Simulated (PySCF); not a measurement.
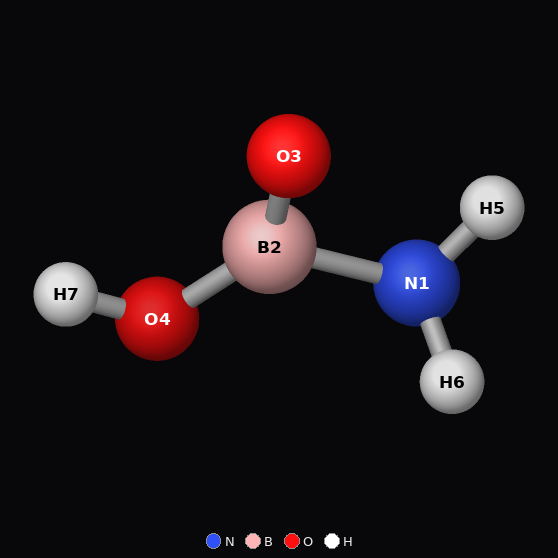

State: neutral, doublet. Computed geometry: GFN2-xTB optimisation. No frequency run is at hand to confirm it as a minimum. Computed with UKS B3LYP, pcH-1 on B H N O, non-relativistic (PySCF 2.14.0). Fermi-contact and spin-dipolar terms alone, no spin-orbit part.

> Which nucleus has the largest dipolar (anisotropic) hyperfine coupling?

17O at O3: principal values −198.7, 96.5, 102.2 MHz.

List the isotropic and dipolar parts for the most strongly coupled nuclei, one of each equivalent set.

```json
{"atom": "O3", "isotope": "17O", "a_iso (MHz)": "−40.0", "dipolar part (MHz)": "−198.7, 96.5, 102.2"}
{"atom": "N1", "isotope": "14N", "a_iso (MHz)": "8.5", "dipolar part (MHz)": "−21.6, −21.5, 43.1"}
{"atom": "H5", "isotope": "1H", "a_iso (MHz)": "−11.8", "dipolar part (MHz)": "−25.4, −7.4, 32.8"}
{"atom": "H6", "isotope": "1H", "a_iso (MHz)": "−28.8", "dipolar part (MHz)": "−26.5, −4.9, 31.4"}
{"atom": "B2", "isotope": "11B", "a_iso (MHz)": "−37.6", "dipolar part (MHz)": "−10.3, −0.7, 10.9"}
{"atom": "O4", "isotope": "17O", "a_iso (MHz)": "4.5", "dipolar part (MHz)": "−7.9, 2.2, 5.7"}
{"atom": "H7", "isotope": "1H", "a_iso (MHz)": "−2.4", "dipolar part (MHz)": "−4.5, −1.4, 5.9"}
```

The geometry is semi-empirical. Around B such bond lengths and angles can be off by a tenth of an ångström or more and by several degrees, and values that hang on the shape move with them.

Run time: the PySCF run behind this (7 atoms in its input) took 23 s of wall time on one thread of Arm Neoverse V1, with a peak memory of 0.42 GiB. The host was shared with other jobs.
